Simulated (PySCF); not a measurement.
**Run report: C$_{4}$H$_{8}$O$_{2}$S, NMR shielding calculation**

The run: NMR shielding calculation of C$_{4}$H$_{8}$O$_{2}$S, SMILES C=C(C)S(C)(=O)=O. Method and program: GIAO PBE0/pcSseg-1 NMR shielding, non-relativistic, gas phase (PySCF 2.14.0).

The geometry comes from this level: GFN2-xTB. Figures and captions count atoms from 1; the log counts them from 0 in places.

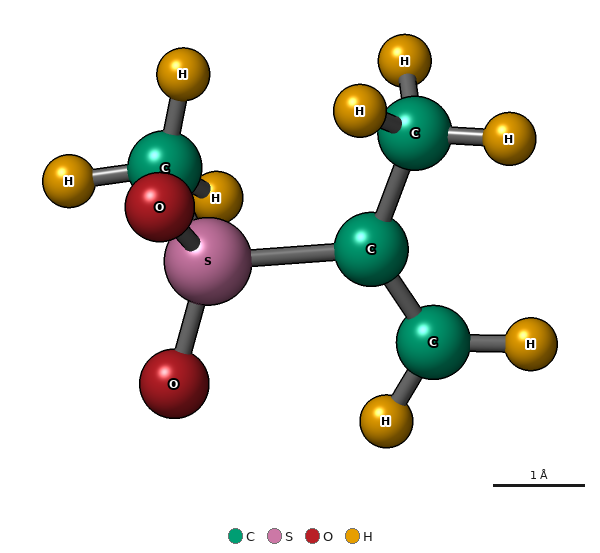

*The structure (ball-and-stick view, seen at a tilt).*

Bond lengths as drawn: C–C 1.32 to 1.48 Å, C–H 1.08 to 1.09 Å, C–S 1.81 to 1.82 Å and O–S 1.44 Å.

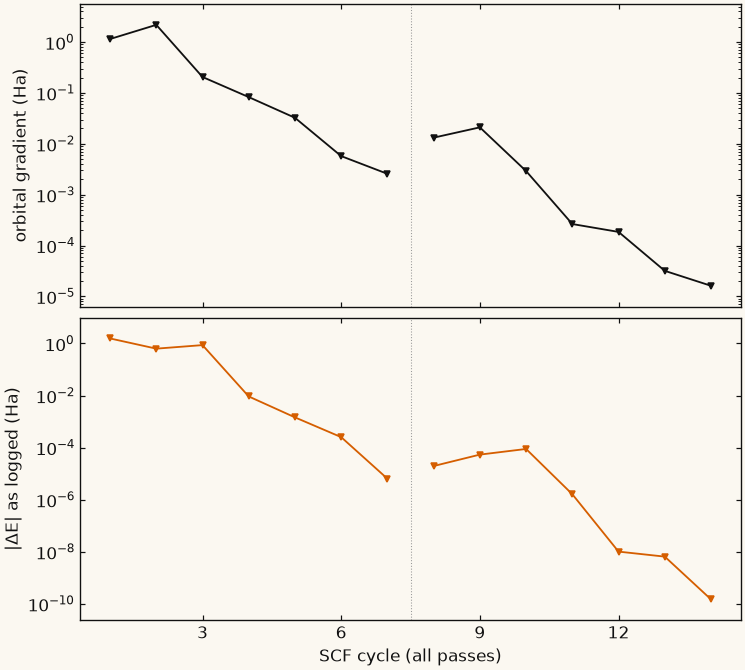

*Convergence of the self-consistent field: orbital gradient and size of the energy change against the SCF cycle. The dotted line marks the change from a coarse to the final integration grid.*

The first 7 cycles use a coarse grid, the final grid takes over at cycle 8, and the field converges after 14 cycles in all.

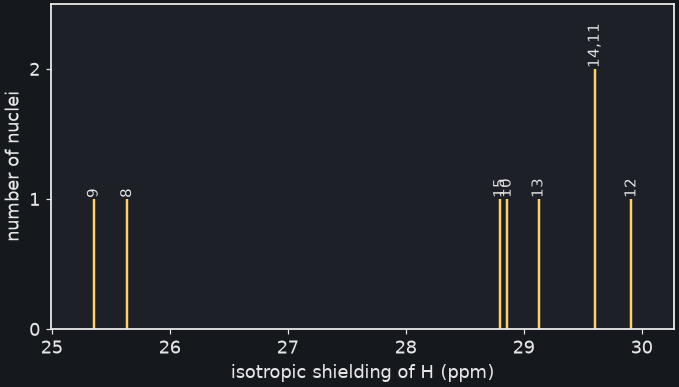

*Isotropic shieldings of the hydrogen nuclei in this fixed geometry, labelled by atom number; shielding grows to the right, so chemical shift grows to the left.*

The least shielded is H9 (25.4 ppm), the most shielded H12 (29.9 ppm).

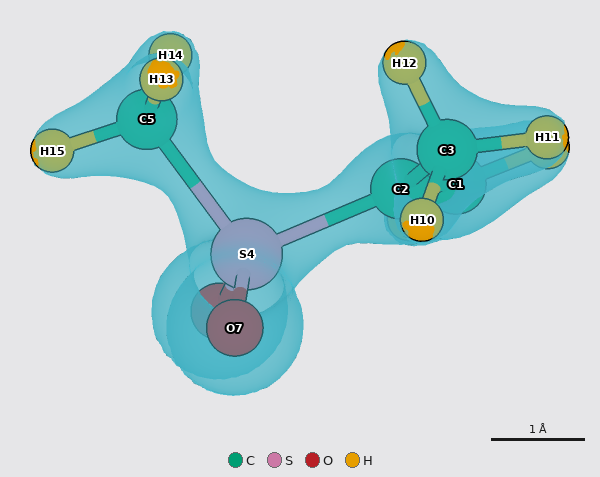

*Isosurface of the total electron density at 1 e/Å³ (cyan), seen from the side.*

At this value the surface is in one piece. On the grid the lowest density along these lines, outside the cores, is 2.3 e/Å³ (C–C, 1.32 Å), 2 e/Å³ (S–O, 1.44 Å), 1.4 e/Å³ (C–S, 1.81 Å) and 1.9 e/Å³ (C–H, 1.08 Å).

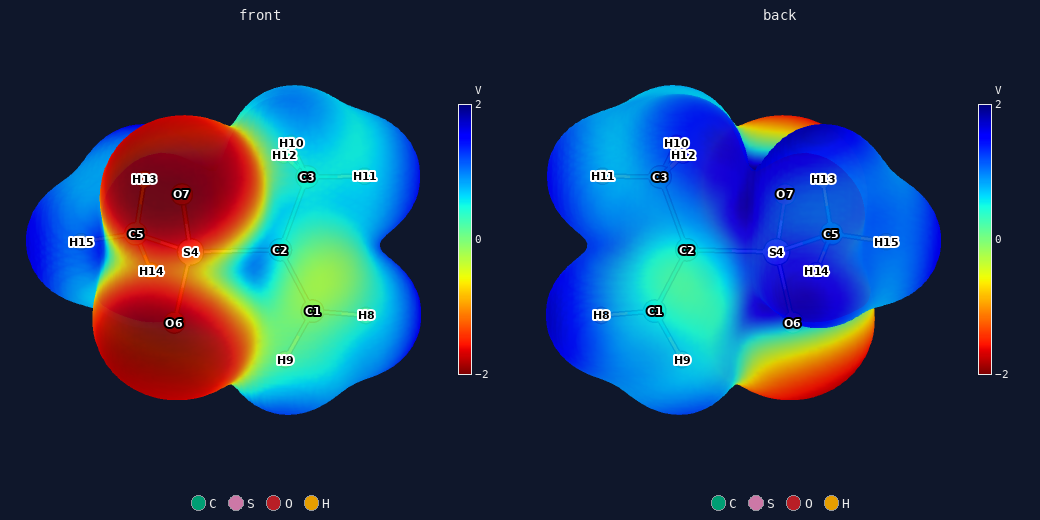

*The electrostatic potential painted on the density surface at 0.004 e/bohr³, seen face on and from behind; the colour scale runs from red (negative) to blue (positive).*

Its dipole moment is 4.79 D.

The input and output of the run follow.

## The input
```
{"job": {"kind": "nmr", "xc": "PBE0", "basis": "pcSseg-1"}, "charge": 0, "multiplicity": 1}
C     -1.417739     1.093948    -0.834121
C     -0.836226     0.217319    -0.043192
C     -1.311204    -1.118623     0.389698
S      0.769627     0.671487     0.659343
C      1.959058    -0.299233    -0.320688
O      1.025096     2.063428     0.407616
O      0.827009     0.209544     2.021007
H     -2.375574     0.919416    -1.297488
H     -0.935302     2.037244    -1.024950
H     -1.102652    -1.229949     1.452254
H     -2.376780    -1.238224     0.208560
H     -0.777936    -1.905994    -0.143065
H      1.830081    -1.346310    -0.082277
H      1.765049    -0.098440    -1.366188
H      2.953079     0.032375    -0.048421
```

The first line tells a small driver script what to run in PySCF; the rest is the geometry in Å.

Launched with:
```bash
OMP_NUM_THREADS=1 python <driver script> task.json out
```

## Output
```
coarse grid: 13104 points
cycle   1  E = -704.9453121313  dE =  1.560e+00  |g| = 1.147e+00  |ddm| = 3.669e+00
cycle   2  E = -704.3131107134  dE =  6.322e-01  |g| = 2.179e+00  |ddm| = 3.132e+00
cycle   3  E = -705.1780883013  dE = -8.650e-01  |g| = 2.058e-01  |ddm| = 2.350e+00
cycle   4  E = -705.1872980422  dE = -9.210e-03  |g| = 8.276e-02  |ddm| = 2.561e-01
cycle   5  E = -705.1887462562  dE = -1.448e-03  |g| = 3.245e-02  |ddm| = 8.325e-02
cycle   6  E = -705.1889977769  dE = -2.515e-04  |g| = 5.725e-03  |ddm| = 2.836e-02
cycle   7  E = -705.1890041435  dE = -6.367e-06  |g| = 2.567e-03  |ddm| = 7.345e-03
final grid: 121976 points
cycle   8  E = -705.2537645704  dE = -1.952e-05  |g| = 1.319e-02  |ddm| = 3.217e-02
cycle   9  E = -705.2537109467  dE =  5.362e-05  |g| = 2.104e-02  |ddm| = 2.991e-02
cycle  10  E = -705.2537993398  dE = -8.839e-05  |g| = 2.910e-03  |ddm| = 2.001e-02
cycle  11  E = -705.2538009494  dE = -1.610e-06  |g| = 2.644e-04  |ddm| = 2.365e-03
cycle  12  E = -705.2538009594  dE = -1.004e-08  |g| = 1.851e-04  |ddm| = 4.181e-04
cycle  13  E = -705.2538009659  dE = -6.449e-09  |g| = 3.178e-05  |ddm| = 1.577e-04
cycle  14  E = -705.2538009660  dE = -1.467e-10  |g| = 1.615e-05  |ddm| = 4.207e-05
converged SCF energy = -705.2538009660

GIAO shielding tensors (ppm)
atom      isotropic    diamagn.    paramagn.     s11        s22        s33       span
  0 C       58.428     253.261    -194.833    -51.910     61.162    166.030    217.940
  1 C       28.001     271.940    -243.939    -73.721     42.977    114.748    188.470
  2 C      169.454     247.039     -77.585    158.513    162.687    187.162     28.649
  3 S      207.917    1052.677    -844.760     48.233    197.698    377.820    329.587
  4 C      139.091     257.198    -118.106    109.413    119.034    188.827     79.414
  5 O      145.680     399.954    -254.273     88.449    143.153    205.438    116.989
  6 O      134.123     400.210    -266.087     62.624    132.967    206.780    144.156
  7 H       25.639      30.859      -5.220     23.098     24.720     29.100      6.003
  8 H       25.357      31.909      -6.552     22.414     23.495     30.161      7.746
  9 H       28.856      29.865      -1.009     23.651     29.378     33.539      9.887
 10 H       29.626      29.609       0.017     25.312     27.999     35.567     10.256
 11 H       29.913      30.527      -0.614     25.957     28.479     35.303      9.346
 12 H       29.126      32.026      -2.901     25.787     28.345     33.245      7.458
 13 H       29.579      32.252      -2.673     26.743     27.871     34.121      7.378
 14 H       28.801      28.760       0.041     26.193     26.735     33.474      7.281
```

## Key numbers

```json
{"quantity": "outcome", "value": "converged"}
{"quantity": "total energy", "value": "−705.253801 hartree"}
{"quantity": "HOMO", "value": "−8.24 eV"}
{"quantity": "LUMO", "value": "−0.90 eV"}
{"quantity": "dipole moment", "value": "4.79 D"}
{"quantity": "isotropic shielding, C", "value": "28.0 to 169.5 ppm"}
{"quantity": "isotropic shielding, S", "value": "207.9 ppm"}
{"quantity": "isotropic shielding, O", "value": "134.1 to 145.7 ppm"}
{"quantity": "isotropic shielding, H", "value": "25.4 to 29.9 ppm"}
{"quantity": "hardware", "value": "1 CPU thread, shared host"}
{"quantity": "wall time", "value": "21 s"}
{"quantity": "peak memory", "value": "0.74 GiB"}
```

Hardware used: one thread of Arm Neoverse V2. The machine was shared with other jobs.
